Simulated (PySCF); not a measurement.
```json
{"atom": "C", "x (Å)": "-3.3610", "y (Å)": "0.3962", "z (Å)": "-0.1850"}
{"atom": "C", "x (Å)": "-2.5669", "y (Å)": "-0.7270", "z (Å)": "0.3988"}
{"atom": "C", "x (Å)": "-1.2889", "y (Å)": "-1.0059", "z (Å)": "0.1891"}
{"atom": "C", "x (Å)": "-0.3156", "y (Å)": "-0.2256", "z (Å)": "-0.6517"}
{"atom": "N", "x (Å)": "0.5715", "y (Å)": "0.5504", "z (Å)": "0.1897"}
{"atom": "B", "x (Å)": "1.9593", "y (Å)": "0.4125", "z (Å)": "0.3638"}
{"atom": "C", "x (Å)": "2.8094", "y (Å)": "-0.6444", "z (Å)": "-0.4738"}
{"atom": "N", "x (Å)": "2.6041", "y (Å)": "1.2537", "z (Å)": "1.2892"}
{"atom": "H", "x (Å)": "-4.1680", "y (Å)": "-0.0005", "z (Å)": "-0.8011"}
{"atom": "H", "x (Å)": "-2.7532", "y (Å)": "1.0592", "z (Å)": "-0.7923"}
{"atom": "H", "x (Å)": "-3.8171", "y (Å)": "0.9787", "z (Å)": "0.6154"}
{"atom": "H", "x (Å)": "-3.1362", "y (Å)": "-1.3695", "z (Å)": "1.0607"}
{"atom": "H", "x (Å)": "-0.8458", "y (Å)": "-1.8452", "z (Å)": "0.7093"}
{"atom": "H", "x (Å)": "0.2913", "y (Å)": "-0.9185", "z (Å)": "-1.2365"}
{"atom": "H", "x (Å)": "-0.8436", "y (Å)": "0.4358", "z (Å)": "-1.3498"}
{"atom": "H", "x (Å)": "0.0660", "y (Å)": "1.2179", "z (Å)": "0.7536"}
{"atom": "H", "x (Å)": "2.7788", "y (Å)": "-0.4214", "z (Å)": "-1.5389"}
{"atom": "H", "x (Å)": "3.8553", "y (Å)": "-0.6511", "z (Å)": "-0.1768"}
{"atom": "H", "x (Å)": "2.4324", "y (Å)": "-1.6574", "z (Å)": "-0.3489"}
{"atom": "H", "x (Å)": "2.1258", "y (Å)": "1.9441", "z (Å)": "1.8405"}
{"atom": "H", "x (Å)": "3.5934", "y (Å)": "1.2351", "z (Å)": "1.4534"}
```

Geometry: GFN2-xTB.

These are results of PBE0/pcSseg-1, SCF density, gas phase, non-relativistic (PySCF), not measurements.

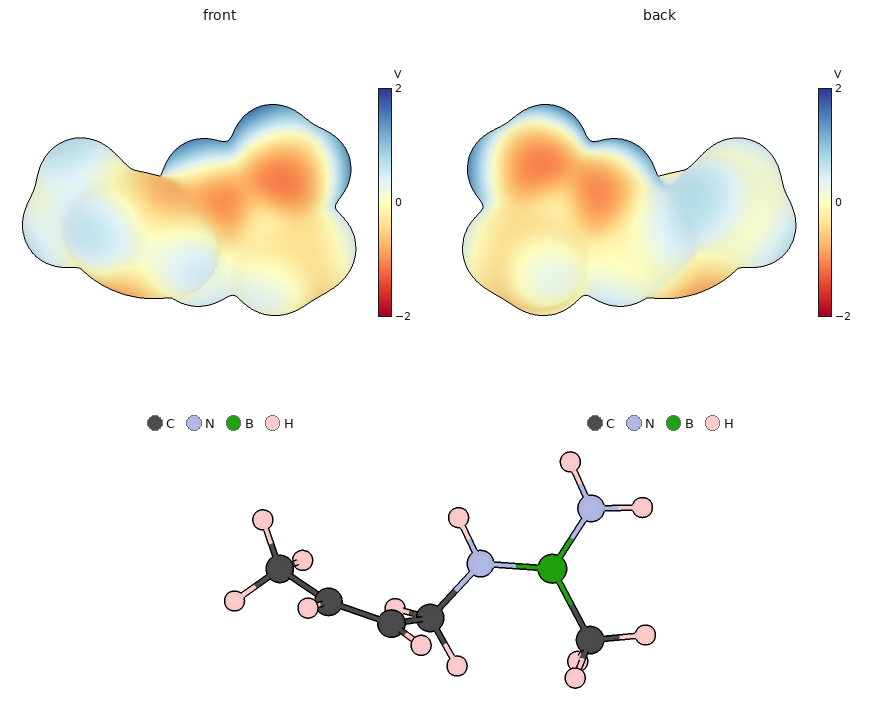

C$_{5}$H$_{13}$BN$_{2}$ (SMILES C/C=C\CNB(C)N). The molecular electrostatic potential painted on the density surface at 0.002 e/bohr³, seen from the front and from behind; the colour scale runs from red (negative) to blue (positive). The bare structure is drawn below in the same view.

**Which sites attract a positive test charge, and which a negative one?**

A positive charge is drawn to the negative regions and a negative charge to the positive ones. The most negative region (about −1.1 V) lies over N8, the most positive (about +1.5 V) over H20 and H21. N8 is a likely acceptor of a hydrogen bond.

**How polar is the molecule by this calculation?**

Its dipole moment is 1.38 D.

Cost: the PBE0/pcSseg-1 NMR shielding run behind this (21 atoms in its input) took 39 s (wall time) on one thread (processor not recorded).
